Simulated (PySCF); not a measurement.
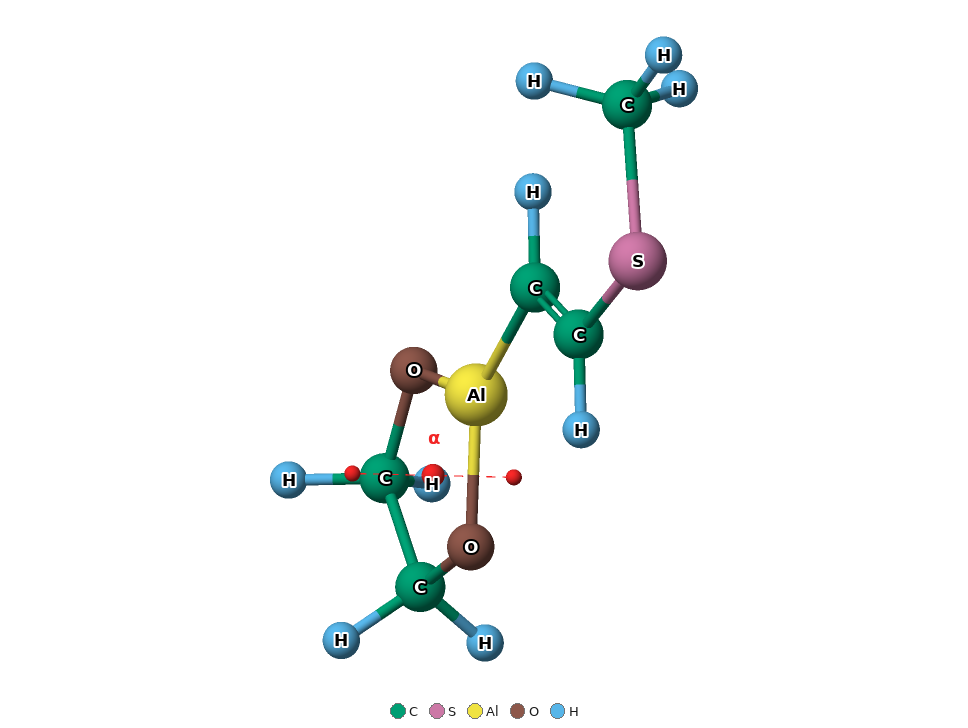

The small points mark where nucleus-independent chemical shifts (NICS) were computed: at the centre of each lettered ring and 1 Å above and below it. Computed geometry: GFN2-xTB optimisation. No frequency run is at hand to confirm it as a minimum. Method: GIAO PBE0/pcSseg-1 NMR shielding, non-relativistic, gas phase (PySCF 2.14.0).

Give NICS(0), NICS(1) and the out-of-plane component NICS(1)zz for each ring (means of the two sides).

| ring | members | NICS(0) | NICS(1) | NICS(1)zz |
| --- | --- | --- | --- | --- |
| α | C2AlO2 | −5.1 | −1.6 | −3.0 |

Values in ppm.

### What do the values say about the ring currents?

Ring α: weak, as in a non-aromatic ring. NICS is one index among several.

The geometry is semi-empirical. Around Al such bond lengths and angles can be off by a tenth of an ångström or more and by several degrees, and values that hang on the shape move with them.

The PBE0/pcSseg-1 NMR shielding run behind this (18 atoms in its input) needed 42 s of wall time on one thread of Arm Neoverse V1, with a peak memory of 0.95 GiB. The host was shared, so the time is rough.
